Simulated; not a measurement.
# ZrN/ZnO/ZrN, plane by plane

A film of ZnO between ZrN on both sides, with empty space beyond the electrodes. The picture shows the structure after relaxing the atoms with PBE.

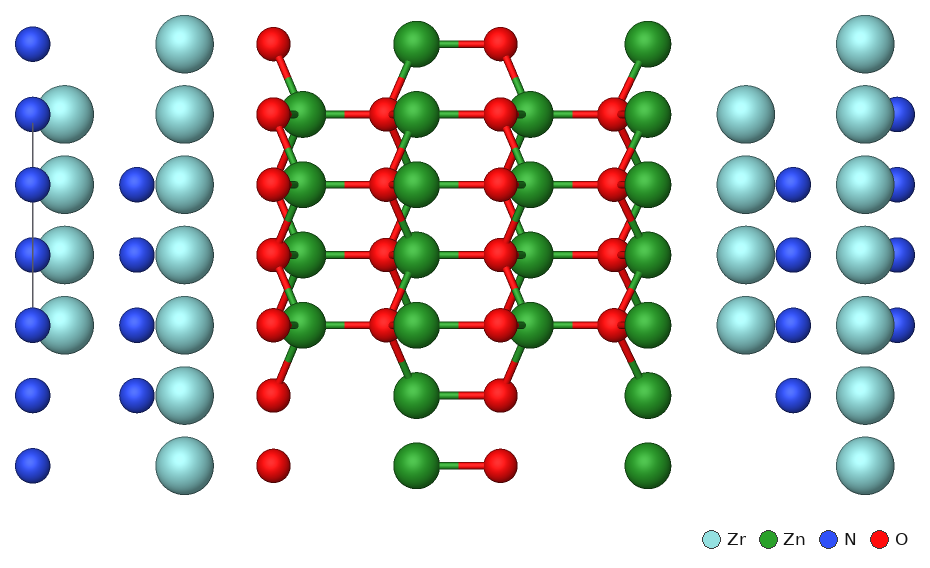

ZnO has the wurtzite structure here. Left to right the picture shows four planes of ZrN, eight planes that each hold Zn or O, and four planes of ZrN. From its first to its last plane the ZnO film measures 8.76 Å. Next to it the electrodes' nearest planes stand 2.08 Å away on the left and 2.29 Å on the right. To share one net in the plane, the materials are stretched (+) or compressed (−) along the interface: ZrN by +1.1 %.

```
plane  atoms  distance to the next (Å)
    1    1 N                      0.75
    2   1 Zr                      1.69
    3    1 N                      1.12
    4   1 Zr                      2.08
    5    1 O                      0.69
    6   1 Zn                      1.95
    7    1 O                      0.71
    8   1 Zn                      1.96
    9    1 O                      0.70
   10   1 Zn                      1.97
   11    1 O                      0.79
   12   1 Zn                      2.29
   13   1 Zr                      1.11
   14    1 N                      1.68
   15   1 Zr                      0.75
   16    1 N
```

Run time: 60 s on 4 threads of Arm Neoverse V1, shared host (relaxation of atoms, PBE, ZrZnNO, 16 atoms, k-mesh 8×8×1, cutoff 420 eV).
